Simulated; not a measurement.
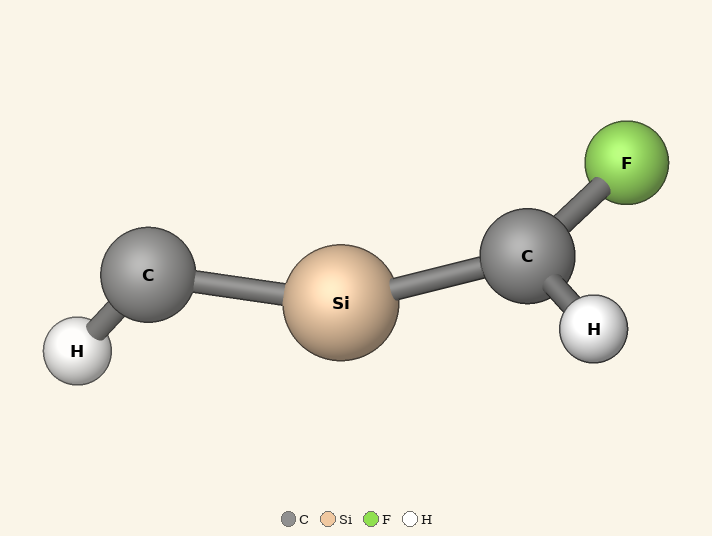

The picture shows a molecular structure as a ball-and-stick model.

The species has charge −1 and is a spin singlet. The computed structure is the end point of a PBE0-D4/def2-TZVPD optimisation. No frequency run is at hand to confirm it as a minimum.

Describe the molecule.

Formula C₂H₂FSi⁻. This geometry has C1 symmetry. Coordination, clear cases only: 1 C bent; 1 Si bent.

Cost: the PBE0-D4/def2-TZVPD run behind this (6 atoms in its input) took 45 s of wall time on 2 threads of Intel Xeon Platinum 8259CL. The host was shared, so the time is rough. The program was a development build.
